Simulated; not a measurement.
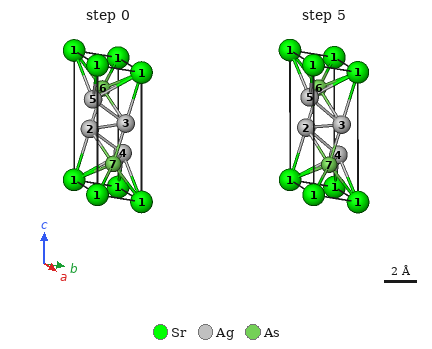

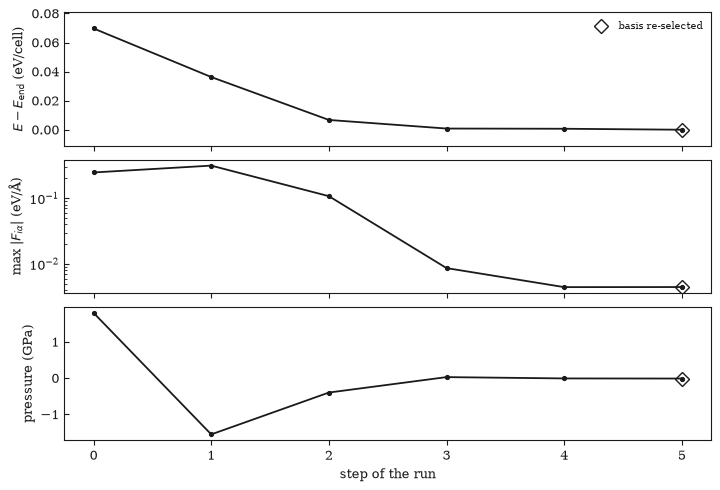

First and last geometry of a relaxation of a crystal of SrAg4As2 (a generated structure, set up in R-3m), with the history of the run. The picture is a ball-and-stick view of the cell of the calculation, seen slightly off an axis.

Method: DFT, PAW plane waves, PBE.

Input
```yaml
crystal:
  lattice:
    - [4.589552, 0.0, 0.0]
    - [-2.294776, 3.974671, 0.0]
    - [0.0, -2.649778, 8.07751]
  atoms:
    - { symbol: Sr, position: [0.0, 0.0, 0.0] }
    - { symbol: Ag, position: [0.14193, 0.28386, 0.42579] }
    - { symbol: Ag, position: [0.85807, 0.71614, 0.57421] }
    - { symbol: Ag, position: [0.43502, 0.87004, 0.30506] }
    - { symbol: Ag, position: [0.56498, 0.12996, 0.69494] }
    - { symbol: As, position: [0.25457, 0.50914, 0.76371] }
    - { symbol: As, position: [0.74543, 0.49086, 0.23629] }
  symmetry: { tolerance: 0.0003 }
kpoints:
  mp_grid: { grid: [5, 5, 5], shift: [0, 0, 0] }
magnetization:
  spin_polarized: false
scf:
  occupations: { method: tetrahedron }
hamiltonian:
  pseudopotentials: { kind: paw }
  xc: pbe
basis:
  ecutwfc: 420
output:
  forces: true
  stress: true
  eigenvalues: true
relax:
  max_steps: 40
  cell: {}
```

Launched with:
```bash
dft run input.yaml --threads 1 --pin off --max-ram 2560MiB --backend cpu --events-out ev --progress --plain --runs-dir out
```

### What do the curves and the structures tell?

It converged. The energy falls by 69.7 meV per cell of the calculation in 4 accepted moves (5 points after the start). Largest force component: 0.25 eV/Å at the start, 0.0045 eV/Å at the end. Pressure: 1.80 GPa at the start and −0.01 GPa at the end. The SCF was repeated once at an unchanged geometry on a basis and grid sized afresh for the cell, which shifted the energy by 0.7 meV per cell of the calculation at most. The largest moves relative to the cell, 0.12 Å, are those of Ag4 and Ag5. Ag4 goes along [−1 −2 −3]. By element the largest moves are Ag 0.12 Å, As 0.05 Å. Sr stays in place. The volume changes by +1.9 %, with a = b 4.590 → 4.626 Å (+0.8 %), c 8.501 → 8.528 Å (+0.3 %). Some distances before and after: Ag2–Ag4 2.824 → 2.920 Å, Sr1–Ag2 3.439 → 3.529 Å, Ag2–As7 3.060 → 3.146 Å, Sr1–Ag4 3.618 → 3.556 Å. The space group stays R-3m (No. 166).

Timing: the run behind this (7 atoms in its input) needed 1.7 min of wall time on one thread of Arm Neoverse V1, with a peak memory of 0.5 GiB. The host was shared with other jobs. The program was a development build.
